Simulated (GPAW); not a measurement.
# Eigenchannels: C chain with one H atom in line

The transmission of a C chain with one H atom in line is taken apart here into eigenchannels, independent ways through the junction (PBE in GPAW, DZP basis). They are numbered by size at each energy, so that one number can stand for different waves at different energies. The atoms stand where they were built, without relaxation. Both spins are treated alike.

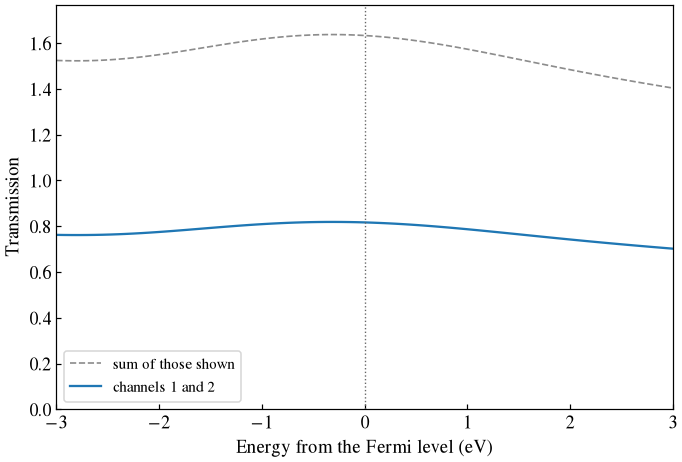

At the Fermi level channel 1, channel 2 and channel 3 pass 0.82, 0.82 and 0.00 of an electron wave for each spin. The leads are straight, evenly spaced chains, which a free chain of such atoms needn't be.

Unless a measurement is named, the values are calculated.

Run time: 19 s on 2 threads of Intel Xeon 6975P-C (Granite Rapids), shared host (GPAW, transmission, PBE, LCAO, HC12, 13 atoms, k-mesh 1×1×5, basis dzp, transverse mesh 1×1).
